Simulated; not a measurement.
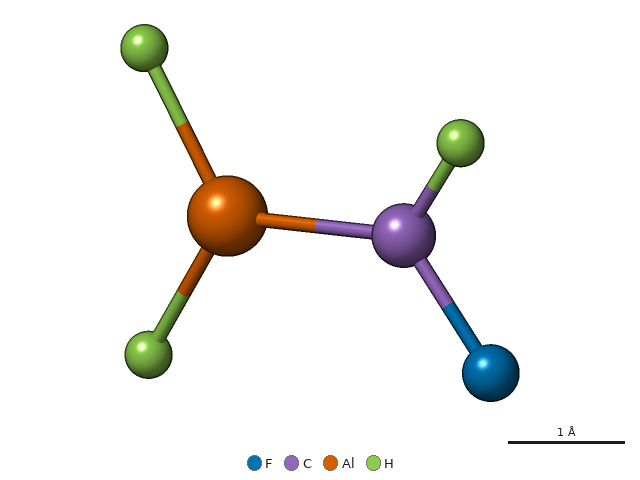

Source: calculation with the program.

Every bond is drawn as one stick, whatever its order.

State: charge −1, singlet.

What is the molecular formula?

CH3AlF(-), 6 atoms: 1 carbon, 3 hydrogen, 1 aluminium and 1 fluorine.

How many bonds of each kind are drawn?

2 Al–H, 1 C–F, 1 C–Al, 1 C–H. Sticks follow a distance rule.

How many sets of symmetry-equivalent atoms are there?

6: 1 F, 1 C, 1 Al, 1 H, 1 H, 1 H.

What is the point group of this geometry?

Cs.

The run behind this (6 atoms in its input) took 51 s on 2 threads of Arm Neoverse V2. The host was shared, so the time is rough. The program was a development build.
